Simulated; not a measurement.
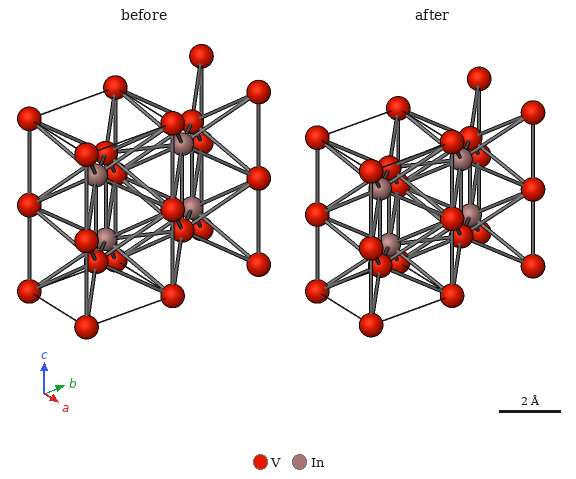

The structure of solid V2In (a generated structure, set up in P6_3/mmc) before (left) and after (right) a relaxation, at one scale.

Style: ball-and-stick. Shown: the cell of the calculation, reduced to other axes, repeated 1 × 2 × 1 with one cell outlined, slightly off an axis. Lengths and directions refer to the drawn axes.

The start is a swapped structure.

Theory: DFT, PAW plane waves, PBEsol. Set-up: plane-wave cutoff 420 eV; k-point mesh 8 × 8 × 6; occupations fermi dirac; smearing width 0.1 eV; no spin polarisation; cell and atoms relaxed; force threshold 0.03 eV/Å; at most 40 steps.

**What changed between the two?**

The atoms keep their places relative to the cell (all moves are under 0.005 Å). The volume changes by −21.3 %, with a = b 4.744 → 4.461 Å (−6.0 %), c 5.896 → 5.249 Å (−11.0 %). Some distances before and after: In–V 2.948 → 2.625 Å, V–V 2.948 → 2.625 Å, In–V 3.110 → 2.891 Å, V–V 3.110 → 2.891 Å. The space group stays P6_3/mmc (No. 194). After 4 accepted moves (5 points after the start) the energy has fallen by 285 meV per atom. With the target pressure of 5 GPa, the enthalpy E + pV changes by −412 meV per atom. All forces vanish by symmetry, so only the cell relaxes. The pressure goes from −19.74 to 5.01 GPa. At 1 point the geometry stayed and the basis and grid were re-selected for the new cell (energy shift of 1.1 meV per atom at most each time).

The run behind this (6 atoms in its input) took 2 min of wall time on 2 threads of Arm Neoverse N1, with a peak memory of 0.52 GiB. Launch command: `dft run input.yaml --threads 2 --pin off --max-ram 2560MiB --backend cpu --events-out ev --progress --plain --runs-dir out`. The host was shared with other jobs. The program was a development build.
